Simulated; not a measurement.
# Photoemission of amorphous Ge, part 6 of 6

How wide do site differences make the core lines of amorphous Ge?

DFT, PBEsol, plane-wave PAW, scalar-relativistic; PAW set soft_1.

So far. Step 7 (Valence states): The largest force component on a free atom is 0.039 eV/Å, a little over the usual target of 0.03 eV/Å. At the Fermi level the DOS is 7.86 states/eV a cell, and on the broadened curves Ge 4p holds 82 % of the total there.

## 9. Z+1 stand-in on atom 2

System of this step: Ge29As. The cell holds 30 atoms: 29 Ge and 1 As. Its edges and angles: a = 8.978 Å, b = 8.978 Å, c = 8.978 Å, α = 90.0°, β = 90.0°, γ = 90.0°.

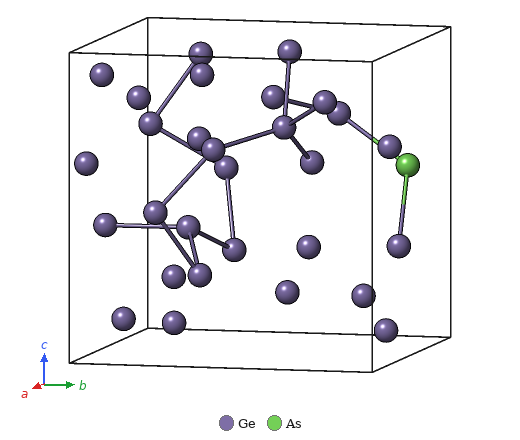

The cell of this step (germanium purple, arsenic green). Bonds to atoms that aren't drawn are left out.

The same swap on atom 2.

The input, input.yaml:

```yaml
crystal:
  lattice:
    - [8.9779155195, 0.0, 0.0]
    - [0.0, 8.9779155195, 0.0]
    - [0.0, 0.0, 8.9779155195]
  atoms:
    - { symbol: Ge, position: [0.1002076324, 0.657064202, 0.7220997011] }
    - { symbol: As, position: [0.1317983043, 0.8930587141, 0.5657434544] }
    - { symbol: Ge, position: [-0.0922674851, 0.1548994086, 0.1370366511] }
    - { symbol: Ge, position: [0.4906469228, 0.9138135497, 0.0748727554] }
    - { symbol: Ge, position: [0.4190196623, 0.6399057472, 0.3273998316] }
    - { symbol: Ge, position: [0.5160832367, 1.3029930021, 0.6770868866] }
    - { symbol: Ge, position: [0.6780131233, 0.6366621751, 0.2107307042] }
    - { symbol: Ge, position: [0.5310226468, 0.936141875, 0.6714631496] }
    - { symbol: Ge, position: [0.9504166877, 0.2163206933, -0.1444599313] }
    - { symbol: Ge, position: [0.2433033852, 1.2379888956, 0.9174226447] }
    - { symbol: Ge, position: [0.8921860503, 0.8154971918, 0.8518507859] }
    - { symbol: Ge, position: [0.7099433949, 0.6338359244, 0.7449881913] }
    - { symbol: Ge, position: [0.9115701444, 0.4519426849, 0.6905949295] }
    - { symbol: Ge, position: [0.6803082403, 0.3552167783, -0.0972868987] }
    - { symbol: Ge, position: [0.5385566291, 0.6081809469, 0.9688748852] }
    - { symbol: Ge, position: [0.1884449227, 0.1347159119, 0.1906205178] }
    - { symbol: Ge, position: [-0.0579434663, 0.2690290059, 0.4862709987] }
    - { symbol: Ge, position: [0.484801284, 1.2122351815, 0.0780903575] }
    - { symbol: Ge, position: [-0.2059264411, 0.3776372823, 0.2716439342] }
    - { symbol: Ge, position: [1.2117235637, 0.3141629175, 0.5494710146] }
    - { symbol: Ge, position: [0.6967626273, 0.0286648919, -0.1050142854] }
    - { symbol: Ge, position: [0.5694409152, 1.0074195134, 0.396818753] }
    - { symbol: Ge, position: [1.4713742263, 0.6643929859, 0.6061956113] }
    - { symbol: Ge, position: [1.308958824, -0.0908049662, 0.3258002047] }
    - { symbol: Ge, position: [0.5678329594, 0.2808885424, 0.3973481427] }
    - { symbol: Ge, position: [0.3247218918, 0.3697181699, 0.2993921829] }
    - { symbol: Ge, position: [0.8802440287, 1.0248353872, 0.6300131678] }
    - { symbol: Ge, position: [1.2928112464, 1.0847620259, 0.6938756185] }
    - { symbol: Ge, position: [0.7611831418, 0.9095881086, 0.2168488635] }
    - { symbol: Ge, position: [0.3218125823, 0.498136915, -0.2050539519] }
kpoints:
  mp_grid: { grid: [2, 2, 2] }
scf:
  occupations: { method: fermi_dirac, width: 0.03 }
  n_extra_bands: 25
hamiltonian:
  xc: pbesol
  pseudopotentials: { kind: paw, paw: { folder: soft_1 }, xc_functional: pbe }
output:
  forces: true
  stress: true
```

On the command line:

```
$ dft run input.yaml --threads 8 --pin off --max-ram 23552MiB --backend cpu --events-out ev --progress --plain --runs-dir out
```

Numbers of over 12 decimals in the logs are rounded to 6 here.

The program printed:

```text
[...]
Crystal: 30 atoms, lattice volume = 723.647 Å³
Basis set: ecut = 420 eV, 14147 PW (Γ), exchange–correlation on 128×128×128 points (8 copies of the dense FFT grid, shifted against one another)
Bands: 236, of which v1, the nominal top of the filled ones, is band 211 counted from 1 (210 counted from 0)
Symmetry: 1 space group operations
[...]
k-points: 8
[...]
atom  27  Ge    -0.02497894     0.03095774    -0.06319702
  atom  28  Ge     0.05852675    -0.13165288    -0.07910331
  atom  29  Ge    -0.09281622     0.03085586    -0.10834881
  atom  30  Ge     0.05679851     0.00123565     0.00282317
  max |Σ_I F_I| component: 1.59e-5 eV/Å
--- Stress (GPa, compression-positive) ---
       -0.168310      -0.033975      -0.155883
       -0.033975      -1.594247      -0.042214
       -0.155883      -0.042214      -0.521806
  P = ⅓ Tr σ = -0.7615 GPa (-7.615 kbar)
[key lines of the parts left out:]
SCF converged after 10 iterations
Free energy (F): -128154.851334 eV
Fermi energy:    7.539251 eV
```

It took 17 s on 8 threads of Arm Neoverse V1, shared host; peak memory 5.8 GiB; 2.2 min of CPU time.

This step gave:

| Item | Value |
| --- | --- |
| free energy | -128154.8513 eV |
| energy at zero smearing | -128154.8353 eV |
| smearing term TS | 0.03214 eV |
| Fermi energy | 7.539 eV |
| pressure | -0.7615 GPa |

The run ends at a pressure of -0.76 GPa, with forces up to 0.20 eV/Å.

## 10. Z+1 stand-in on atom 3

System of this step: Ge29As. The cell holds 30 atoms: 29 Ge and 1 As. Its edges and angles: a = 8.978 Å, b = 8.978 Å, c = 8.978 Å, α = 90.0°, β = 90.0°, γ = 90.0°.

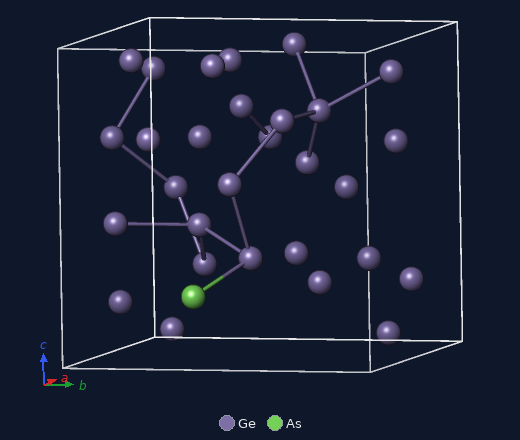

The cell of this step (germanium purple, arsenic green). Bonds to atoms that aren't drawn are left out.

The same swap on atom 3.

Changes to input.yaml since step 9:

```diff
@@ -7,4 +7,4 @@
     - { symbol: Ge, position: [0.1002076324, 0.657064202, 0.7220997011] }
-    - { symbol: As, position: [0.1317983043, 0.8930587141, 0.5657434544] }
-    - { symbol: Ge, position: [-0.0922674851, 0.1548994086, 0.1370366511] }
+    - { symbol: Ge, position: [0.1317983043, 0.8930587141, 0.5657434544] }
+    - { symbol: As, position: [-0.0922674851, 0.1548994086, 0.1370366511] }
     - { symbol: Ge, position: [0.4906469228, 0.9138135497, 0.0748727554] }
```

The program printed:

```text
[...]
Crystal: 30 atoms, lattice volume = 723.647 Å³
Basis set: ecut = 420 eV, 14147 PW (Γ), exchange–correlation on 128×128×128 points (8 copies of the dense FFT grid, shifted against one another)
Bands: 236, of which v1, the nominal top of the filled ones, is band 211 counted from 1 (210 counted from 0)
Symmetry: 1 space group operations
[...]
k-points: 8
[...]
atom  27  Ge    -0.05594578    -0.00564844     0.04308795
  atom  28  Ge     0.05639711    -0.01559925     0.01516531
  atom  29  Ge    -0.06222238    -0.04966300    -0.03341080
  atom  30  Ge    -0.03543183     0.00181222     0.02065100
  max |Σ_I F_I| component: 2.95e-5 eV/Å
--- Stress (GPa, compression-positive) ---
       -0.245088      -0.120925       0.072957
       -0.120925      -1.204388      -0.004850
        0.072957      -0.004850      -0.844225
  P = ⅓ Tr σ = -0.7646 GPa (-7.646 kbar)
[key lines of the parts left out:]
SCF converged after 9 iterations
Free energy (F): -128154.812613 eV
Fermi energy:    7.521053 eV
```

Wall time 15 s (8 threads); peak memory 5.8 GiB; 1.9 min of CPU time.

Numbers from this step:

```
free energy             : -128154.8126 eV
energy at zero smearing : -128154.7987 eV
smearing term TS        : 0.02783 eV
Fermi energy            : 7.521 eV
pressure                : -0.7646 GPa
```

The run ends at a pressure of -0.76 GPa, with forces up to 0.19 eV/Å.

## 11. Z+1 stand-in on atom 4

System of this step: Ge29As. The cell holds 30 atoms: 29 Ge and 1 As. Its edges and angles: a = 8.978 Å, b = 8.978 Å, c = 8.978 Å, α = 90.0°, β = 90.0°, γ = 90.0°.

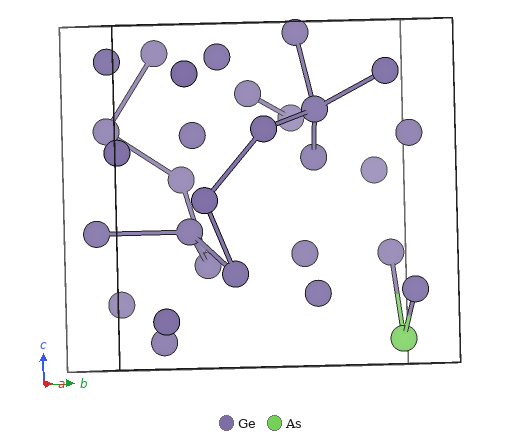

The cell of this step (germanium purple, arsenic green). Bonds to atoms that aren't drawn are left out.

The same swap on atom 4.

Changes to input.yaml since step 10:

```diff
@@ -8,4 +8,4 @@
     - { symbol: Ge, position: [0.1317983043, 0.8930587141, 0.5657434544] }
-    - { symbol: As, position: [-0.0922674851, 0.1548994086, 0.1370366511] }
-    - { symbol: Ge, position: [0.4906469228, 0.9138135497, 0.0748727554] }
+    - { symbol: Ge, position: [-0.0922674851, 0.1548994086, 0.1370366511] }
+    - { symbol: As, position: [0.4906469228, 0.9138135497, 0.0748727554] }
     - { symbol: Ge, position: [0.4190196623, 0.6399057472, 0.3273998316] }
```

The program printed:

```text
[...]
Crystal: 30 atoms, lattice volume = 723.647 Å³
Basis set: ecut = 420 eV, 14147 PW (Γ), exchange–correlation on 128×128×128 points (8 copies of the dense FFT grid, shifted against one another)
Bands: 236, of which v1, the nominal top of the filled ones, is band 211 counted from 1 (210 counted from 0)
Symmetry: 1 space group operations
[...]
k-points: 8
[...]
atom  27  Ge    -0.02497105     0.06505620    -0.01731187
  atom  28  Ge     0.07793888    -0.04894580    -0.01424818
  atom  29  Ge    -0.38385973    -0.02943228    -0.07334613
  atom  30  Ge    -0.01924025     0.03174714     0.04453073
  max |Σ_I F_I| component: 2.65e-5 eV/Å
--- Stress (GPa, compression-positive) ---
       -0.635005      -0.273590      -0.117778
       -0.273590      -1.674578       0.036147
       -0.117778       0.036146      -0.300815
  P = ⅓ Tr σ = -0.8701 GPa (-8.701 kbar)
[key lines of the parts left out:]
SCF converged after 10 iterations
Free energy (F): -128154.898739 eV
Fermi energy:    7.525383 eV
```

Run time: 16 s. Hardware: 8 threads; peak memory 5.8 GiB; 2.1 min of CPU time.

Numbers from this step:

| Property | Result |
| --- | --- |
| free energy | -128154.8987 eV |
| energy at zero smearing | -128154.8846 eV |
| smearing term TS | 0.02822 eV |
| Fermi energy | 7.525 eV |
| pressure | -0.8701 GPa |

The run ends at a pressure of -0.87 GPa, with forces up to 0.42 eV/Å.

## 12. Z+1 stand-in on atom 5

System of this step: Ge29As. The cell holds 30 atoms: 29 Ge and 1 As. Cell: a = 8.978 Å, b = 8.978 Å, c = 8.978 Å, α = 90.0°, β = 90.0°, γ = 90.0°.

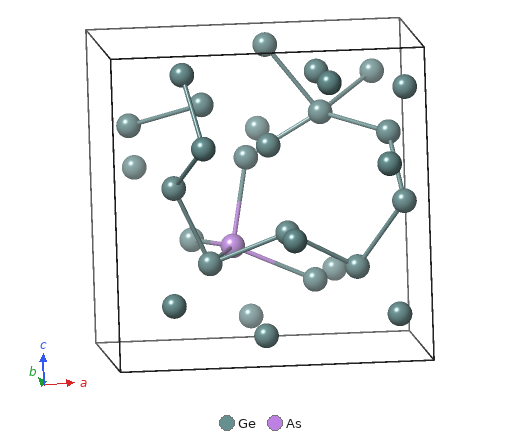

The cell of this step (germanium teal, arsenic purple). Bonds to atoms that aren't drawn are left out.

The same swap on atom 5.

Changes to input.yaml since step 11:

```diff
@@ -9,4 +9,4 @@
     - { symbol: Ge, position: [-0.0922674851, 0.1548994086, 0.1370366511] }
-    - { symbol: As, position: [0.4906469228, 0.9138135497, 0.0748727554] }
-    - { symbol: Ge, position: [0.4190196623, 0.6399057472, 0.3273998316] }
+    - { symbol: Ge, position: [0.4906469228, 0.9138135497, 0.0748727554] }
+    - { symbol: As, position: [0.4190196623, 0.6399057472, 0.3273998316] }
     - { symbol: Ge, position: [0.5160832367, 1.3029930021, 0.6770868866] }
```

The program printed:

```text
[...]
Crystal: 30 atoms, lattice volume = 723.647 Å³
Basis set: ecut = 420 eV, 14147 PW (Γ), exchange–correlation on 128×128×128 points (8 copies of the dense FFT grid, shifted against one another)
Bands: 236, of which v1, the nominal top of the filled ones, is band 211 counted from 1 (210 counted from 0)
Symmetry: 1 space group operations
[...]
k-points: 8
[...]
atom  27  Ge    -0.03622187     0.03773642     0.03951321
  atom  28  Ge     0.06375840    -0.04775403     0.01830930
  atom  29  Ge    -0.07184640     0.08936328    -0.04074127
  atom  30  Ge    -0.06230254     0.00352246     0.01451855
  max |Σ_I F_I| component: 7.33e-5 eV/Å
--- Stress (GPa, compression-positive) ---
       -0.273810      -0.128082       0.134599
       -0.128082      -1.048068      -0.052550
        0.134599      -0.052550      -0.899182
  P = ⅓ Tr σ = -0.7404 GPa (-7.404 kbar)
[key lines of the parts left out:]
SCF converged after 9 iterations
Free energy (F): -128154.878800 eV
Fermi energy:    7.531702 eV
```

Wall time 15 s (8 threads); peak memory 5.8 GiB.

This step gave:

| Item | Value |
| --- | --- |
| free energy | -128154.8788 eV |
| energy at zero smearing | -128154.8665 eV |
| smearing term TS | 0.02467 eV |
| Fermi energy | 7.532 eV |
| pressure | -0.7404 GPa |

The run ends at a pressure of -0.74 GPa, with forces up to 0.38 eV/Å.

## 13. Z+1 stand-in on atom 6

System of this step: Ge29As. The cell holds 30 atoms: 29 Ge and 1 As. Cell: a = 8.978 Å, b = 8.978 Å, c = 8.978 Å, α = 90.0°, β = 90.0°, γ = 90.0°.

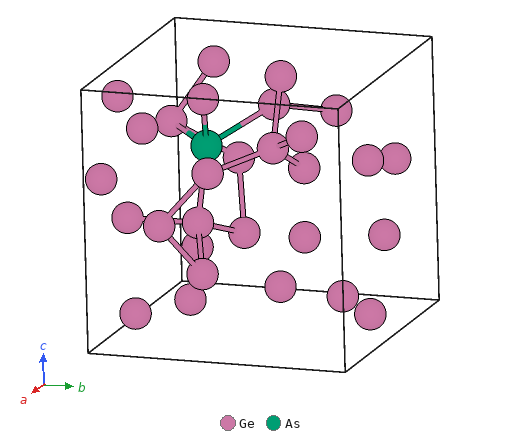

The cell of this step (germanium pink, arsenic teal). Bonds to atoms that aren't drawn are left out.

The same swap on atom 6.

Changes to input.yaml since step 12:

```diff
@@ -10,4 +10,4 @@
     - { symbol: Ge, position: [0.4906469228, 0.9138135497, 0.0748727554] }
-    - { symbol: As, position: [0.4190196623, 0.6399057472, 0.3273998316] }
-    - { symbol: Ge, position: [0.5160832367, 1.3029930021, 0.6770868866] }
+    - { symbol: Ge, position: [0.4190196623, 0.6399057472, 0.3273998316] }
+    - { symbol: As, position: [0.5160832367, 1.3029930021, 0.6770868866] }
     - { symbol: Ge, position: [0.6780131233, 0.6366621751, 0.2107307042] }
```

The program printed:

```text
[...]
Crystal: 30 atoms, lattice volume = 723.647 Å³
Basis set: ecut = 420 eV, 14147 PW (Γ), exchange–correlation on 128×128×128 points (8 copies of the dense FFT grid, shifted against one another)
Bands: 236, of which v1, the nominal top of the filled ones, is band 211 counted from 1 (210 counted from 0)
Symmetry: 1 space group operations
[...]
k-points: 8
[...]
atom  27  Ge    -0.04188009    -0.00120394    -0.07287323
  atom  28  Ge     0.05357875     0.05329644     0.02291113
  atom  29  Ge    -0.00243716     0.04713533    -0.02020279
  atom  30  Ge     0.05206027    -0.15784896    -0.02029323
  max |Σ_I F_I| component: 1.35e-5 eV/Å
--- Stress (GPa, compression-positive) ---
       -0.146420      -0.282984      -0.066150
       -0.282984      -1.586033      -0.035387
       -0.066150      -0.035387      -0.890756
  P = ⅓ Tr σ = -0.8744 GPa (-8.744 kbar)
[key lines of the parts left out:]
SCF converged after 10 iterations
Free energy (F): -128154.845019 eV
Fermi energy:    7.485107 eV
```

The job ended after 16 s (8 threads; peak memory 5.8 GiB).

Numbers from this step:

```yaml
free_energy: -128154.8450 eV
energy_at_zero_smearing: -128154.8319 eV
smearing_term_ts: 0.02620 eV
fermi_energy: 7.485 eV
pressure: -0.8744 GPa
```

The run ends at a pressure of -0.87 GPa, with forces up to 0.21 eV/Å.

## 14. Shifts from the Z+1 runs

An atom with a screened core hole acts like the next element, so the difference of two such total energies is the shift between the two sites; positive is more bound. Shifts count from the last listed atom of each element.

| atom | region | replaced by | shell meant | free energy (eV) | shift (eV) |
| --- | --- | --- | --- | --- | --- |
| Ge1 | - | As | 3d | -128154.916 | -0.07 |
| Ge2 | - | As | 3d | -128154.851 | -0.01 |
| Ge3 | - | As | 3d | -128154.813 | +0.03 |
| Ge4 | - | As | 3d | -128154.899 | -0.05 |
| Ge5 | - | As | 3d | -128154.879 | -0.03 |
| Ge6 | - | As | 3d | -128154.845 | +0.00 |

The stand-in's nearest image is 9.0 Å away. The method gives no absolute levels and the same shift for every shell of an atom.

## 15. Results

```
strongest listed peak within 13 eV of the zero, at 1486.7 eV : 1.8 eV binding, mostly Ge 4p
strongest listed peak within 13 eV of the zero, at 21.2 eV   : 1.8 eV binding, mostly Ge 4p
spread of the Ge level over the listed sites                 : 0.10 eV
```

What this shows: Over the listed sites the core levels spread as follows: Ge 0.10 eV. At 21.2 eV the valence spectrum has its highest listed peaks within 10.8 eV at 0.9 eV (Ge 4p), 1.8 eV (Ge 4p) and 2.5 eV (Ge 4p). At 1486.7 eV the valence spectrum has its highest listed peaks within 13 eV at 0.8 eV (Ge 4p), 1.8 eV (Ge 4p), 2.5 eV (Ge 4p), 6.0 eV (Ge 4s) and 8.8 eV (Ge 4s), and the deeper Ge 3d line at 24.5 eV is higher still (without the spin–orbit splitting that a measurement shows). The shell named is the one with most of the intensity, cross sections included, not always the one with most states there. In the main run, from 1486.7 eV towards hard X-rays the Ge 4s share grows by 50 points, as its cross section falls more slowly with photon energy than those of the shells it gains on. Semilocal functionals put filled localised shells such as Ge 3d too near the top of the filled states. The dynamics last under a picosecond in a cell of a few dozen atoms, so the model holds more coordination defects than a real glass, and only a few sites got holes. The model has no clear gap, though such a glass is an insulator or semiconductor: dangling, strained and miscoordinated bonds left by the fast quench fill it, and the semilocal gap is too small to begin with.

[Logs are printed without paths, hosts, clocks, repeated set-up lines and the standing remarks that a program may print on its own settings, such as how far it seeks lower states.]

[Hosts, paths, dates, database ids (printed as entryN), source tags and the programs' standing remarks are cut or masked in the printed files.]

[Maps of the electrostatic potential energy from the program leave out the sawtooth potential of an applied field or a dipole correction, so their vacuum need not be flat; work functions include it.]
